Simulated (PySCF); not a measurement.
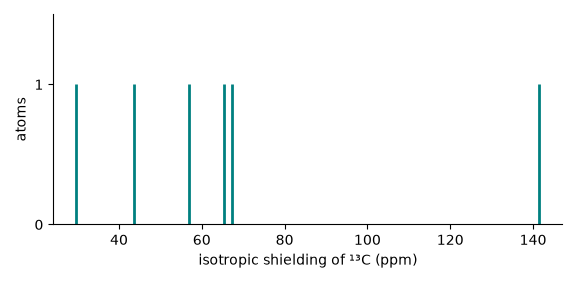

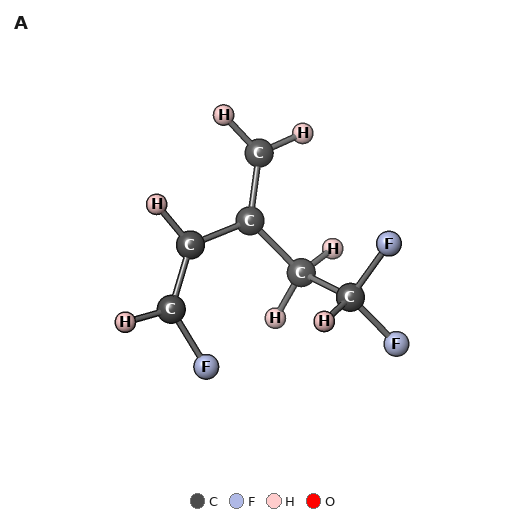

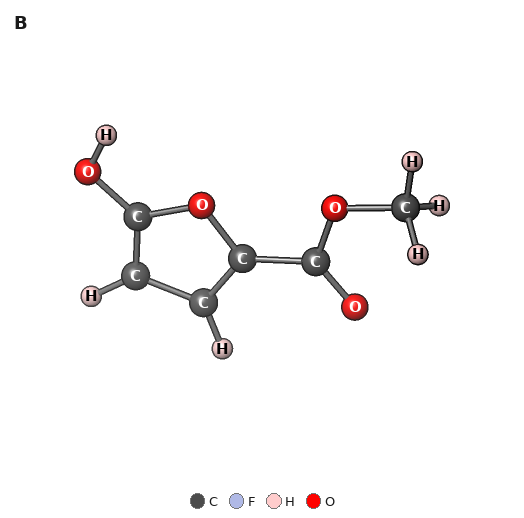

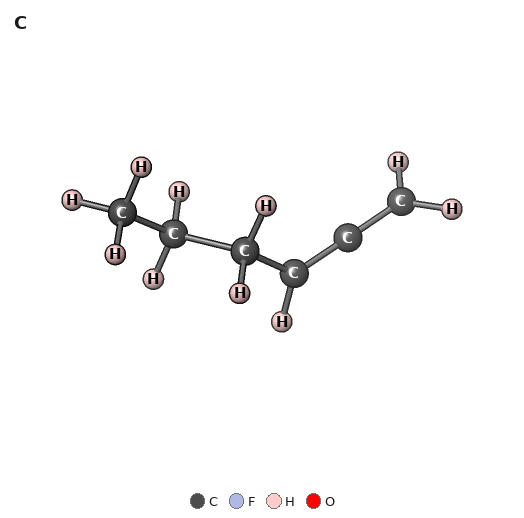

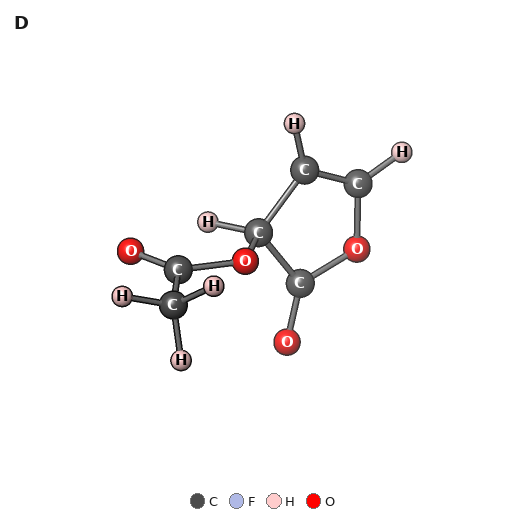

The sticks are computed shieldings of one of the molecules, for one fixed geometry (GFN2-xTB) with near-equal lines merged to their mean. Low shielding means a high chemical shift. Method: GIAO PBE0/pcSseg-1 NMR shielding, non-relativistic, gas phase (PySCF 2.14.0).

Match the spectrum to a structure.

A, `C=C(/C=C\F)CC(F)F`. Its 6 C atoms give lines at 29.7, 43.6, 56.9, 65.3, 67.4, 141.5 ppm.

Cost: 4 timed runs behind this (PBE0/pcSseg-1 NMR shielding; inputs of 16 atoms) took 18 to 38 s of wall time each, on one thread of Arm Neoverse V1 or Arm Neoverse V2. The hosts were shared with other jobs, which can slow a run.
